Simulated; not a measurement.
# Manganese, hcp: HSE06 at the PBE geometry

Aim: see what exact exchange does to the levels, and what it costs. Spin polarisation is left out, though the real metal is magnetic, so these are not its levels. The cell comes from an earlier PBE relaxation. Exact exchange is dear, so the k-mesh is coarse, and PBE is run on the same mesh for comparison.

Computed with the unnamed code (DFT, plane waves (420 eV) with PBE-made PAW files, scalar-relativistic; functionals as named at each step, unless a step says otherwise).

**1. The structure to begin with**

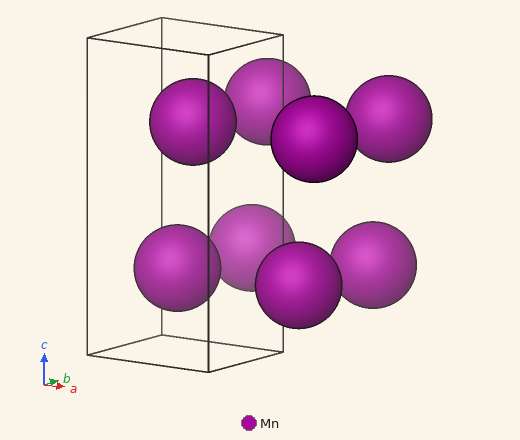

The structure, seen slightly off an axis (manganese purple). 2×2×1 cells are drawn. Any atoms on the faces are drawn again on the opposite ones.

Structure file:

```
Mn
1.0
     2.48352    0.00000    0.00000
    -1.24176    2.15079    0.00000
     0.00000    0.00000    4.01345
Mn
2
Direct
  0.33333 0.66667 0.25000
  0.66667 0.33333 0.75000
```

**2. PBE on the coarse mesh**

The run with PBE.

input.yaml reads:

```yaml
crystal:
  lattice:
    - [2.4835156725, 0.0, 0.0]
    - [-1.2417578362, 2.1507876631, 0.0]
    - [0.0, 0.0, 4.0134486416]
  atoms:
    - { symbol: Mn, position: [0.3333333333, 0.6666666667, 0.25] }
    - { symbol: Mn, position: [0.6666666667, 0.3333333333, 0.75] }
hamiltonian:
  xc: pbe
  pseudopotentials:
    kind: paw
    paw:
      Mn: "pseudopotentials/Mn.paw"
basis:
  ecutwfc: 420
  fft_grid_basis: typed
kpoints:
  mp_grid: { grid: [7, 7, 4], shift: [0, 0, 0] }
magnetization:
  spin_polarized: false
scf:
  occupations: { method: fermi_dirac, width: 0.1 }
```

Launch:

```bash
> dft run input.yaml --threads 4 --pin off --max-ram 8192MiB --backend cpu --events-out ev --progress --plain --runs-dir out
```

The program printed:

```text
Warning: RAYON_NUM_THREADS=4 ignored (pool sized by the plan → 4); use --threads N
Engine: dft, aarch64-unknown-linux-gnu
Pseudopotentials: kind: paw
Pseudopotential: Mn, paw, valence charge 15, recommended cutoff 420 eV (normal), <dir>
Functional definition: PBE
  parameter kappa = 0.804
  parameter beta = 0.06672455060314922
  exchange = pbe_x(kappa = kappa, mu = beta*pi^2/3)
  correlation = pbe_c(beta = beta)
Crystal: 2 atoms, lattice volume = 21.438 Å³
Basis set: ecut = 420 eV, 391 PW (Γ)
Bands: 19, of which v1, the nominal top of the filled ones, is band 15 counted from 1 (14 counted from 0)
Symmetry: 24 space group operations
Space group: P63/mmc (ITA 194), of the structure as read, at distance tolerance 2.8e-5 Å
k-points: 24 of 196
Non-local potential: Mn, projectors of the file, l = 0: 3, l = 1: 2, l = 2: 3, l = 3: 1
PAW form: soft (Blöchl's): semilocal exchange-correlation on the pseudo side does not see the compensation charge
PAW one-centre angular grid: Mn, 590 points (default); XC on 64 Gauss nodes
Initial density: superposition of atomic densities (neutral atoms: chi_scale 0, normalization atom), corrected by the library's trained network
Initial wavefunctions: pseudopotential atomic-orbital guess
Functional: x = pbe(κ = 0.804, μ = 0.2195149727645171), c = pbe(β = 0.06672455060314922)
SCF iter   1: F=—  HF=-7797.639265 eV  |F-HF|=—  |Δ(HF+E_count)|=         —  Δρ=6.06e-3  dr2=4.51e-3  ethr=1.77e-3  ⟨swp⟩=3.8  Hψ=1649  notcnv=0
preconditioner: auto → none  [metal: Δε(μ)=0.024 eV  Ē_g=3.792 eV  σ=0.100 eV  W_gap=0.06  n_scr=2 (ndim 8)  ℏωp=30.0 eV  f_vac=0.000  D(μ)=2.93/eV (n_scr^D=36)  sad-step TF]
SCF iter   2: F=—  HF=-7797.638946 eV  |F-HF|=—  |Δ(HF+E_count)|=   3.19e-4  Δρ=2.98e-3  dr2=1.06e-3  ethr=1.50e-5  ⟨swp⟩=1.8  Hψ=786  notcnv=0
SCF iter   3: F=—  HF=-7797.639024 eV  |F-HF|=—  |Δ(HF+E_count)|=   7.82e-5  Δρ=5.83e-4  dr2=4.67e-5  ethr=3.52e-6  ⟨swp⟩=2.4  Hψ=636  notcnv=0
SCF iter   4: F=—  HF=-7797.639031 eV  |F-HF|=—  |Δ(HF+E_count)|=   6.74e-6  Δρ=2.06e-4  dr2=5.40e-6  ethr=1.56e-7  ⟨swp⟩=2.2  Hψ=732  notcnv=0
SCF iter   5: F=—  HF=-7797.639030 eV  |F-HF|=—  |Δ(HF+E_count)|=   3.11e-7  Δρ=6.66e-5  dr2=5.06e-7  ethr=1.80e-8  ⟨swp⟩=2.0  Hψ=615  notcnv=0
SCF iter   6: F=-7797.639030 eV  HF=-7797.639030 eV  |F-HF|=5.52e-9  |Δ(HF+E_count)|=   4.25e-8  Δρ=1.01e-5  dr2=7.83e-9  ethr=3.33e-10  ⟨swp⟩=3.0  Hψ=1280  notcnv=0
SCF 1 converged in 6 iterations: F = -7797.639030 eV  dr2 = 7.83e-9
SCF converged after 6 iterations
Free energy (F): -7797.639030 eV
Harris-Foulkes:  -7797.639030 eV  (|F-HF|=5.52e-9)
Internal energy: -7797.545249 eV  (E = F + TS)
E sigma→0 (E₀):  -7797.592140 eV
Entropy (-TS):   -0.093781 eV (-46.891 meV/atom)
Fermi energy:    20.271135 eV
--- Per-component energies (eV) ---
  E_band       = -312.366851
  E_kinetic    = 617.509532
  E_local      = -3119.270630  (includes V_loc(G=0)·N_el)
  E_nonlocal   = 472.766453
  E_hartree    = 1299.619027
  E_xc         = -231.777297
  E_vxc        = -297.058309  (∫ρ·V_xc dr)
  E_paw        = -2592.503003  (= ΣΔE_a)
  E_vpaw       = -585.548840  (= ΣTr[D̂ρ^β])
  E_aug_tail   = -0.000017  (compensation charges beyond the density's cutoff)
  E_ewald      = -4243.889313
  E_smearing   = -0.093781  (= −TS)
  E_closure    = -0.000000  (closes the sum)
  Σ components = -7797.639030   (vs F -7797.639030, Δ=0.00e0)
```

Run time: 0.26 s. Hardware: 4 threads of Arm Neoverse V2, shared host; peak memory 0.25 GiB.

**3. HSE06, coarse mesh**

The run with HSE06.

Changes to input.yaml since step 2:

```diff
@@ -9,3 +9,3 @@
 hamiltonian:
-  xc: pbe
+  xc: hse06
   pseudopotentials:
@@ -23 +23,6 @@
   occupations: { method: fermi_dirac, width: 0.1 }
+output:
+  write_density: true
+  write_potential: true
+  elf: true
+  volumetric_format: npy
```

Launch:

```bash
> dft run input.yaml --threads 4 --pin off --max-ram 8192MiB --backend cpu --events-out ev --progress --plain --runs-dir out
```

The program printed:

```text
Warning: RAYON_NUM_THREADS=4 ignored (pool sized by the plan → 4); use --threads N
[... 3 set-up lines as earlier in the session ...]
Functional definition: HSE06
  parameter a = 0.25
  parameter omega = 0.11/bohr
  exchange = pbe_x - a*pbe_x_sr(omega) + a*exact_x_sr(omega)
  correlation = pbe_c
Crystal: 2 atoms, lattice volume = 21.438 Å³
Basis set: ecut = 420 eV, 391 PW (Γ)
Bands: 19, of which v1, the nominal top of the filled ones, is band 15 counted from 1 (14 counted from 0)
[... 2 set-up lines as earlier in the session ...]
k-points: 24 of 196
[... 2 set-up lines as earlier in the session ...]
PAW frozen core: Mn, regenerated for the run's functional, and the local potential with it (the file was generated under x = pbe(κ = 0.804, μ = 0.2195149727645171), c = pbe(β = 0.06672455060314922))
[... 3 set-up lines as earlier in the session ...]
Functional: x = pbe(κ = 0.804, μ = 0.2195149727645171), c = pbe(β = 0.06672455060314922), warm-up for x = pbe(κ = 0.804, μ = 0.2195149727645171) + 0.25 (exact − pbe) at short range (hse, ω = 0.20786987370883472 Å⁻¹), c = pbe(β = 0.06672455060314922); HSE06 as pw.x's `hse` composes it (authors' and Libxc's form: `xc: wpbeh`)
SCF iter   1: F=—  HF=-7797.639737 eV  |F-HF|=—  |Δ(HF+E_count)|=         —  Δρ=6.04e-3  dr2=4.61e-3  ethr=1.77e-3  ⟨swp⟩=5.1  Hψ=1916  notcnv=0
preconditioner: auto → none  [metal: Δε(μ)=0.024 eV  Ē_g=3.797 eV  σ=0.100 eV  W_gap=0.06  n_scr=2 (ndim 8)  ℏωp=30.0 eV  f_vac=0.000  D(μ)=2.92/eV (n_scr^D=36)  sad-step TF]
SCF iter   2: F=—  HF=-7797.640979 eV  |F-HF|=—  |Δ(HF+E_count)|=   1.24e-3  Δρ=2.77e-3  dr2=7.85e-4  ethr=1.54e-5  ⟨swp⟩=4.1  Hψ=1189  notcnv=0
SCF iter   3: F=—  HF=-7797.641154 eV  |F-HF|=—  |Δ(HF+E_count)|=   1.74e-4  Δρ=1.11e-3  dr2=1.77e-4  ethr=2.62e-6  ⟨swp⟩=2.7  Hψ=892  notcnv=0
iter 4 solved again at ethr=5.14e-9 eV; its pass at ethr=5.91e-7 eV (dr2=1.54e-6 eV) is discarded
SCF iter   4: F=—  HF=-7797.641145 eV  |F-HF|=—  |Δ(HF+E_count)|=   8.87e-6  Δρ=1.44e-4  dr2=1.58e-6  ethr=5.14e-9  ⟨swp⟩=4.2  Hψ=2440  notcnv=0
SCF iter   5: F=—  HF=-7797.641147 eV  |F-HF|=—  |Δ(HF+E_count)|=   1.80e-6  Δρ=7.27e-5  dr2=6.98e-7  ethr=5.14e-9  ⟨swp⟩=3.8  Hψ=1065  notcnv=0
SCF iter   6: F=—  HF=-7797.641146 eV  |F-HF|=—  |Δ(HF+E_count)|=   1.99e-9  Δρ=2.61e-5  dr2=1.03e-7  ethr=2.33e-9  ⟨swp⟩=2.4  Hψ=861  notcnv=0
SCF iter   7: F=—  HF=-7797.641146 eV  |F-HF|=—  |Δ(HF+E_count)|=   9.23e-9  Δρ=6.14e-6  dr2=5.74e-9  ethr=3.42e-10  ⟨swp⟩=4.1  Hψ=1161  notcnv=0
SCF iter   8: F=-7797.641146 eV  HF=-7797.641146 eV  |F-HF|=2.32e-10  |Δ(HF+E_count)|=  7.38e-10  Δρ=1.70e-6  dr2=4.50e-10  ethr=1.91e-11  ⟨swp⟩=3.6  Hψ=975  notcnv=0
SCF 1 converged in 8 iterations: F = -7797.641146 eV  dr2 = 4.50e-10
Initial density: handed on by an earlier stage of this run
Initial wavefunctions: those handed on with the density
Functional: x = pbe(κ = 0.804, μ = 0.2195149727645171) + 0.25 (exact − pbe) at short range (hse, ω = 0.20786987370883472 Å⁻¹), c = pbe(β = 0.06672455060314922); HSE06 as pw.x's `hse` composes it (authors' and Libxc's form: `xc: wpbeh`)
Exchange kernel: α = 0.2500, screened, ω = 0.2079 Å⁻¹, Wigner–Seitz truncation, v(0) = 1037.2613 eV·Å³, q-mesh 7×7×4, nearest image of the exchange supercell L = 16.05 Å, pair-density grid 12×12×18, without the augmentation charges, whose exchange is taken in its separable form by FFT convolution over the k-point mesh (sized by the pseudopotential files, 15×15×27 at the most), smooth part of the exact exchange by density-matrix convolution
Frozen-core exchange: fock
iter 1 solved again at ethr=3.02e-4 eV; its pass at ethr=1.00e-1 eV (dr2=9.05e-2 eV) is discarded
SCF iter   1: F=—  HF=-7791.718850 eV  |F-HF|=—  |Δ(HF+E_count)|=         —  Δρ=3.58e-2  dr2=1.90e-1  ethr=3.02e-4  ⟨swp⟩=3.9  Hψ=2114  notcnv=0
eigensolver tolerance schedule calibrated: the retry pair's looser diagonalisation under-reported the residual by θ = 0.48 (0.19/decade); ethr = c·dr2/N_el runs at the constant in force after the calibration composes with the one it found (an armed cap, an earlier calibration), c = 2.8e-2
preconditioner: auto → none  [metal: Δε(μ)=0.049 eV  Ē_g=4.858 eV  σ=0.100 eV  W_gap=0.12  n_scr=2 (ndim 8)  ℏωp=30.0 eV  f_vac=0.000  D(μ)=1.89/eV (n_scr^D=22)]
SCF iter   2: F=—  HF=-7791.669188 eV  |F-HF|=—  |Δ(HF+E_count)|=   4.97e-2  Δρ=2.15e-2  dr2=7.81e-2  ethr=1.61e-4  ⟨swp⟩=4.6  Hψ=1573  notcnv=0
SCF iter   3: F=—  HF=-7791.651566 eV  |F-HF|=—  |Δ(HF+E_count)|=   1.76e-2  Δρ=1.58e-3  dr2=1.33e-3  ethr=5.68e-5  ⟨swp⟩=4.1  Hψ=1522  notcnv=0
SCF iter   4: F=—  HF=-7791.660381 eV  |F-HF|=—  |Δ(HF+E_count)|=   8.81e-3  Δρ=3.49e-3  dr2=1.63e-3  ethr=2.04e-7  ⟨swp⟩=5.2  Hψ=1766  notcnv=0
SCF iter   5: F=—  HF=-7791.659871 eV  |F-HF|=—  |Δ(HF+E_count)|=   5.10e-4  Δρ=3.50e-4  dr2=2.43e-4  ethr=2.04e-7  ⟨swp⟩=4.9  Hψ=1578  notcnv=0
SCF iter   6: F=—  HF=-7791.660698 eV  |F-HF|=—  |Δ(HF+E_count)|=   8.27e-4  Δρ=1.07e-3  dr2=1.76e-4  ethr=5.94e-9  ⟨swp⟩=5.4  Hψ=1879  notcnv=0
SCF iter   7: F=—  HF=-7791.660971 eV  |F-HF|=—  |Δ(HF+E_count)|=   2.72e-4  Δρ=5.65e-4  dr2=6.50e-5  ethr=5.94e-9  ⟨swp⟩=5.2  Hψ=1710  notcnv=0
SCF iter   8: F=—  HF=-7791.661191 eV  |F-HF|=—  |Δ(HF+E_count)|=   2.21e-4  Δρ=3.97e-4  dr2=2.36e-5  ethr=5.94e-9  ⟨swp⟩=5.5  Hψ=1868  notcnv=0
SCF iter   9: F=-7791.661188 eV  HF=-7791.661188 eV  |F-HF|=3.92e-7  |Δ(HF+E_count)|=   3.53e-6  Δρ=5.61e-5  dr2=6.13e-7  ethr=5.94e-9  ⟨swp⟩=5.0  Hψ=1530  notcnv=0
SCF 2 stopped early in 9 iterations: F = -7791.661188 eV  dr2 = 6.13e-7
hybrid outer 1: dexx = +1.537e-2 eV, tail = 8.49e-5 eV
Exchange kernel: α = 0.2500, screened, ω = 0.2079 Å⁻¹, Wigner–Seitz truncation, v(0) = 1037.2613 eV·Å³, q-mesh 7×7×4, nearest image of the exchange supercell L = 16.05 Å, pair-density grid 12×12×18, without the augmentation charges, whose exchange is taken in its separable form by FFT convolution over the k-point mesh (sized by the pseudopotential files, 15×15×27 at the most), smooth part of the exact exchange by density-matrix convolution
Frozen-core exchange: fock
SCF iter   1: F=—  HF=-7791.660793 eV  |F-HF|=—  |Δ(HF+E_count)|=         —  Δρ=8.65e-5  dr2=1.15e-6  ethr=1.31e-6  ⟨swp⟩=2.7  Hψ=933  notcnv=0
preconditioner: auto → none  [metal: Δε(μ)=0.126 eV  Ē_g=4.738 eV  σ=0.100 eV  W_gap=0.28  n_scr=2 (ndim 8)  ℏωp=30.0 eV  f_vac=0.000  D(μ)=1.75/eV (n_scr^D=22)]
SCF iter   2: F=—  HF=-7791.660801 eV  |F-HF|=—  |Δ(HF+E_count)|=   7.78e-6  Δρ=5.51e-5  dr2=3.07e-7  ethr=3.32e-9  ⟨swp⟩=4.6  Hψ=1692  notcnv=0
SCF iter   3: F=-7791.660801 eV  HF=-7791.660801 eV  |F-HF|=2.92e-8  |Δ(HF+E_count)|=   4.03e-7  Δρ=1.84e-5  dr2=3.47e-8  ethr=9.11e-10  ⟨swp⟩=4.3  Hψ=1091  notcnv=0
SCF 3 converged in 3 iterations: F = -7791.660801 eV  dr2 = 3.47e-8
hybrid outer 2: dexx = +1.652e-6 eV, tail = 1.89e-7 eV, Δε = 3.74e-3 eV (about 4.08e-4 eV left of the loop's levels)
hybrid SCF converged: 2 outer / 12 inner (+8 warm-up), last move |dexx| = 1.65e-6 eV, tail = 1.89e-7 eV
Stability not checked: this state was not tested for a lower state beside it, because the functional holds exact exchange (a hybrid, or Hartree-Fock), whose exchange loop this test does not read (fock_operator; see scf.lower_state_search)
Free energy (F): -7791.660797 eV
Frozen-core exchange: fock
Harris-Foulkes:  -7791.660797 eV  (|F-HF|=2.92e-8)
Internal energy: -7791.602262 eV  (E = F + TS)
E sigma→0 (E₀):  -7791.631530 eV
Entropy (-TS):   -0.058536 eV (-29.268 meV/atom)
Fermi energy:    19.921986 eV
--- Per-component energies (eV) ---
  E_band       = -398.431599
  E_kinetic    = 619.951088
  E_local      = -3105.206485  (includes V_loc(G=0)·N_el)
  E_nonlocal   = 467.270032
  E_hartree    = 1289.878731
  E_xc         = -186.511499
  E_vxc        = -236.867724  (∫ρ·V_xc dr)
  E_exx        = -124.068227  (= α·E_x^exact, valence–valence)
  E_paw        = -2508.633446  (= ΣΔE_a)
  E_vpaw       = -475.209740  (= ΣTr[D̂ρ^β])
  E_aug_tail   = -0.000017  (compensation charges beyond the density's cutoff)
  E_ewald      = -4243.889313
  E_core_change = -0.393126  (= ΣΔE_core)
  E_smearing   = -0.058536  (= −TS)
  E_closure    = -0.000000  (closes the sum)
  Σ components = -7791.660797   (vs F -7791.660797, Δ=-9.09e-13)
--- Band table (eV; the first three rows and the last of 24) ---
  k-point 0: bands = ["-64.7878", "-64.6035", "-32.2344", "-31.4463", "-31.4463", "-31.3324", "-31.3324", "-31.3286", "10.6179", "14.4977", "18.4703", "18.6135", "18.6135", "19.1107", "19.1107", "20.0288", "20.0288", "20.5974", "22.1132"]
  k-point 1: bands = ["-64.7610", "-64.6307", "-32.1056", "-31.4657", "-31.4299", "-31.4299", "-31.3496", "-31.3496", "11.3550", "14.3926", "18.1952", "18.3898", "18.3898", "18.8381", "18.8381", "19.0021", "20.6941", "20.6941", "22.0661"]
  k-point 2: bands = ["-64.6962", "-64.6962", "-31.7898", "-31.7898", "-31.3900", "-31.3900", "-31.3900", "-31.3900", "13.1670", "13.1670", "17.8393", "17.8393", "18.4290", "18.4290", "18.4290", "18.4290", "21.6222", "21.6222", "21.6222"]
  k-point 23: bands = ["-64.5735", "-64.5735", "-32.0546", "-32.0546", "-31.7886", "-31.7886", "-31.4813", "-31.4813", "15.9264", "15.9264", "17.0505", "17.0505", "17.8842", "17.8842", "20.0342", "20.0342", "22.1574", "22.1574", "27.0808"]
```

Run time: 3.5 s. Hardware: 4 threads of Arm Neoverse V2, shared host; peak memory 0.69 GiB.

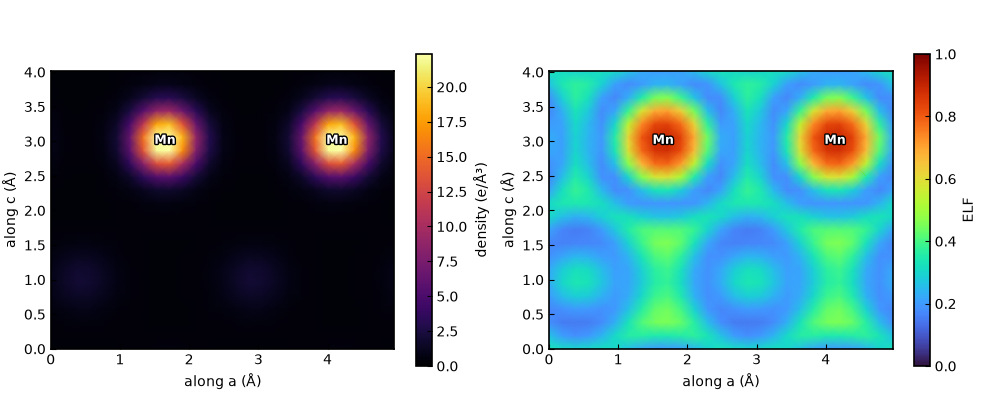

Density (left) and ELF (right) in a lattice plane of the grid's cell (edges 2.48 and 4.01 Å, at 0.333 of the third edge), which holds Mn. Only atoms in the plane are labelled; the density scale stops at 22.36 e/Å³. Both are smooth fields of the valence electrons: close to the nuclei they are not physical.

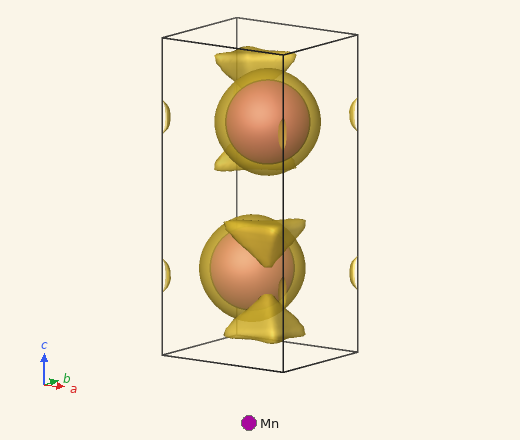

Surface of ELF = 0.40, drawn in one cell.

The highest ELF values outside the cores: 0.46 between the atoms, 1.5 Å from Mn.

**4. The functionals compared**

| functional | gap on the mesh | Fermi energy (eV) | SCF cycles | exchange loops | CPU time |
| --- | --- | --- | --- | --- | --- |
| PBE | none (levels filled in part) | 20.271 | 6 | - | 0.56 s |
| HSE06 | none (levels filled in part) | 19.922 | 20 | 2 | 10 s |

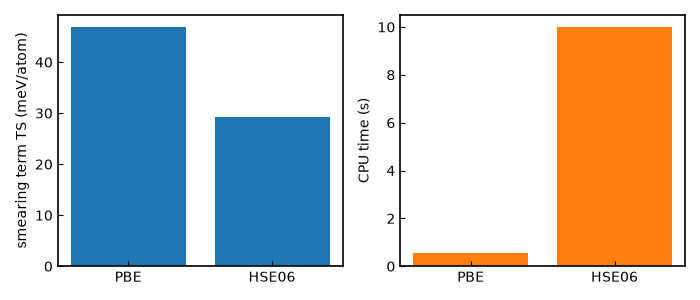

Smearing term and CPU time by functional.

**5. Outcome**

| quantity | value |
| --- | --- |
| PBE: gap | none (levels filled in part) |
| HSE06: gap | none (levels filled in part) |
| HSE06: SCF cycles, exchange loops | 20, 2 |
| HSE06: CPU time over that of PBE | 18 |

**Reading.** Both PBE and HSE06 leave levels filled in part. HSE06 cost 18 times the CPU time of PBE. The exchange operator of HSE06 was renewed in 2 outer loops. Absolute energies differ from functional to functional, by eV per atom at times, and say nothing by themselves.
